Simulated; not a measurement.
Below: the electronic bands of armchair BP nanoribbon (N = 4, H/H2 edges).

Level of theory: DFT r2SCAN, plane waves, PAW; bands of a perfect wire at the PBE geometry. Settings: cutoff 500 eV, 1×1×11 k-mesh, Fermi-Dirac occupations, smearing width 0.05 eV.

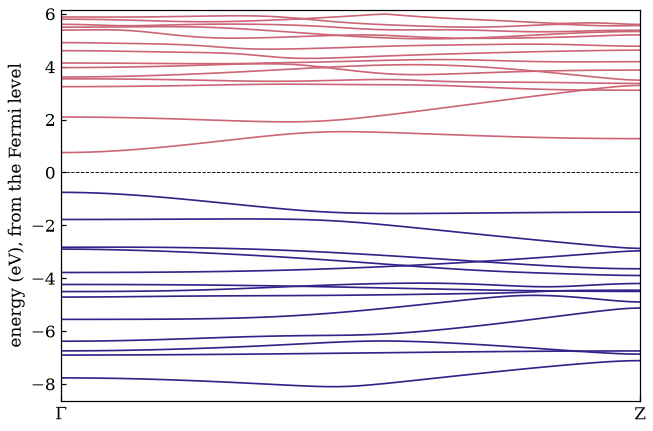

Electronic bands along the path; lines of filled and empty bands in two colours.

Read off the main features.

The 38 valence electrons fill 19 bands exactly, which allows a gap. On this path the gap is direct, 1.50 eV, with the valence top at Γ and the conduction bottom at Γ.

The run (SCF and bands, r2SCAN, B2P2H3, 14 atoms, k-mesh 1×1×11, cutoff 500 eV) took 30 s on 8 threads of Arm Neoverse V1, shared host.

[Hosts, paths, dates, database ids (printed as entryN), source tags and the programs' standing remarks are cut or masked in the printed files.]
